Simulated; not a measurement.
# One shape, several levels: C2Si (Silicon dicarbide)

We compute a comparison of 4 runs (BLYP/STO-3G, wB97M-V/STO-3G, wB97X/STO-3G, FCI/STO-3G) of C2Si (Silicon dicarbide). 

The results are computed with an electronic-structure code.

### Step 1. The molecule

The species is C2Si (3 atoms), meant as a singlet with charge 0. SMILES: `C1#C[Si]1`. The Si3–C2 distance was set to 2.671 Å, away from the relaxed value. At this shape the atoms don't form one bonded unit as the SMILES string has it.

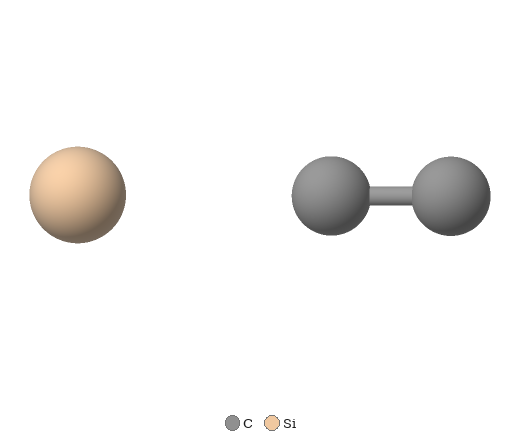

Viewed from a chosen angle; carbon grey, silicon light orange.

### Step 2. A single-point energy at BLYP/STO-3G (run 1)

Contents of run.yaml:

```yaml
crystal:
  periodic: [false, false, false]
  atoms:
    - symbol: C
      position_ang: [-1.802878, 1.195465, -0.847737]
    - symbol: C
      position_ang: [-0.826218, 0.547175, -0.388567]
    - symbol: Si
      position_ang: [1.247000, -0.826740, 0.586370]
basis:
  gaussian: {orbitals: STO-3G}
hamiltonian: {xc: {name: BLYP}}
accuracy: high
```

Started as:

```console
$ dft run run.yaml --threads 1 --pin off --max-ram 2610MiB --events-out events.jsonl --progress --plain --runs-dir runs
```

The log of the run:

```text
Warning: RAYON_NUM_THREADS=1 ignored (pool sized by the plan → 1); use --threads N
Functional definition: BLYP
  name "BLYP"
  parameter beta = 0.0042
  parameter a = 0.04918
  parameter b = 0.132
  parameter c = 0.2533
  parameter d = 0.349
  exchange = b88_x(beta = beta)
  correlation = lyp_c(a = a, b = b, c = c, d = d)
309 factors; integrals over basis functions are off by at most 1.3e-8 eV
mean field evaluation 1: about -9806.3498 eV, gradient 3.2e1 eV
mean field evaluation 2: about -9647.9639 eV, gradient 4.8e1 eV
mean field evaluation 4: about -9795.3560 eV, gradient 6.7e1 eV
mean field evaluation 8: about -9821.8076 eV, gradient 8.2e-1 eV
mean field evaluation 16: about -9821.7476 eV, gradient 3.1e-8 eV
mean field evaluation 32: about -9809.7165 eV, gradient 6.3e1 eV
mean field evaluation 64: about -9820.1209 eV, gradient 8.9e0 eV
mean field evaluation 96: about -9820.1516 eV, gradient 2.7e0 eV
mean field -9821.74755884 eV, -360.9425653676 hartree, gradient 3.1e-8 eV, S^2 0.000000; 8 other end points of the search recorded, 0 dependent functions left out
reference -9821.74759332 eV, -360.9425666348 hartree; 13, 13 occupied and 6, 6 virtual orbitals, 309 factors
Total energy: -9821.74759332 eV, -360.9425666348 hartree
```

Run time: 2.3 s. Hardware: 1 thread of Arm Neoverse V2, shared host.

### Step 3. The energy at wB97M-V/STO-3G (run 2)

Contents of job.yaml:

```yaml
basis:
  gaussian:
    orbitals: STO-3G
crystal:
  periodic: [false, false, false]
  atoms:
    - {symbol: C, position_ang: [-1.802878, 1.195465, -0.847737]}
    - {symbol: C, position_ang: [-0.826218, 0.547175, -0.388567]}
    - {symbol: Si, position_ang: [1.247000, -0.826740, 0.586370]}
total_charge: 0
hamiltonian:
  xc: {name: wB97M-V}
accuracy: high
```

Started as:

```console
$ dft run job.yaml --threads 1 --pin off --max-ram 2610MiB --events-out events.jsonl --progress --plain --runs-dir runs
```

The log of the run (excerpt; [...] marks lines left out):

```text
Warning: RAYON_NUM_THREADS=1 ignored (pool sized by the plan → 1); use --threads N
Functional definition: wB97M-V
  name "wB97M-V"
[...]
  gx(w, u) = 1 - cx + cx01*u + cx10*w
  gss(w, u) = css00 + css04*u^4 + css10*w + css20*w^2 + css43*w^4*u^3
  gos(w, u) = cos00 + cos10*w + (cos20 + cos21*u)*w^2 + (cos60 + cos61*u)*w^6
[...]
      + integral(e_c_pw_mod_opposite_spin*gos(b97_w_opposite, b97_u_opposite)) + vv10(b, c)
309 factors; integrals over basis functions are off by at most 1.3e-8 eV
137 factors; integrals over basis functions are off by at most 1.1e-9 eV
[...]
mean field -9822.27178524 eV, -360.9618303325 hartree, gradient 2.1e-8 eV, S^2 0.000000; 2 other end points of the search recorded, 0 dependent functions left out
reference -9822.27178741 eV, -360.9618304123 hartree; 13, 13 occupied and 6, 6 virtual orbitals, 309 factors
Total energy: -9822.27178741 eV, -360.9618304123 hartree
```

Run time: 13 s. Hardware: 1 thread of Arm Neoverse V2, shared host; peak memory 0.22 GiB.

Run 3 isn't shown in full; the table further down has it.

### Step 4. A single-point energy at FCI/STO-3G (run 4)

Contents of in.yaml:

```yaml
basis:
  gaussian:
    orbitals: STO-3G
crystal:
  periodic: [false, false, false]
  atoms:
    - symbol: C
      position_ang: [-1.802878, 1.195465, -0.847737]
    - symbol: C
      position_ang: [-0.826218, 0.547175, -0.388567]
    - symbol: Si
      position_ang: [1.247000, -0.826740, 0.586370]
correlation:
  method: fci
  frozen_orbitals: {C: 1, Si: 5}
accuracy: high
```

Started as:

```console
$ dft run in.yaml --threads 1 --pin off --max-ram 2610MiB --events-out events.jsonl --progress --plain --runs-dir runs
```

The log of the run (excerpt; [...] marks lines left out):

```text
Warning: RAYON_NUM_THREADS=1 ignored (pool sized by the plan → 1); use --threads N
Functional definition: HF
  name "HF"
[...]
309 factors; integrals over basis functions are off by at most 1.3e-8 eV
[...]
mean field -9793.83578641 eV, -359.9168266502 hartree, gradient 2.3e-8 eV, S^2 0.000000; 7 other end points of the search recorded, 0 dependent functions left out; unrestricted orbitals would lower it
[...]
unrestricted determinant -9797.52321164 eV, -360.0523370281 hartree, S^2 2.1711
7 core orbitals not correlated: weight in the atoms' cores, before any rotation towards them, 1.000 or more for the frozen orbitals, at most 0.000 for the correlated occupied ones
reference -9793.83578641 eV, -359.9168266502 hartree; 6, 6 occupied and 6, 6 virtual orbitals, 309 factors
state -9802.11167672 eV, -360.2209600095 hartree
Total energy: -9802.11167672 eV, -360.2209600095 hartree
```

It took 7.8 s on 1 thread of Arm Neoverse V2, shared host; peak memory 0.1 GiB.

### Step 5. Overview of the runs

```csv
run,level,frozen core orbitals,energy (Eh),wall time
1,BLYP/STO-3G,–,-360.942567,2.3 s
2,wB97M-V/STO-3G,–,-360.961830,13 s
3,wB97X/STO-3G,–,-360.894694,3.9 s
4,FCI/STO-3G,7,-360.220960,7.8 s
```

### Step 6. Outcome

| quantity | value |
| --- | --- |
| run 4: total energy | -360.22096 Eh |
| run 4: correlation energy (7 core orbitals frozen) | -304.1 mEh |

Totals of different functionals can't be ranked against each other. In runs 1, 2, 3, 4 the basis is minimal, so dipoles, gaps and forces are rough. All runs together took 27 s, the longest 13 s.
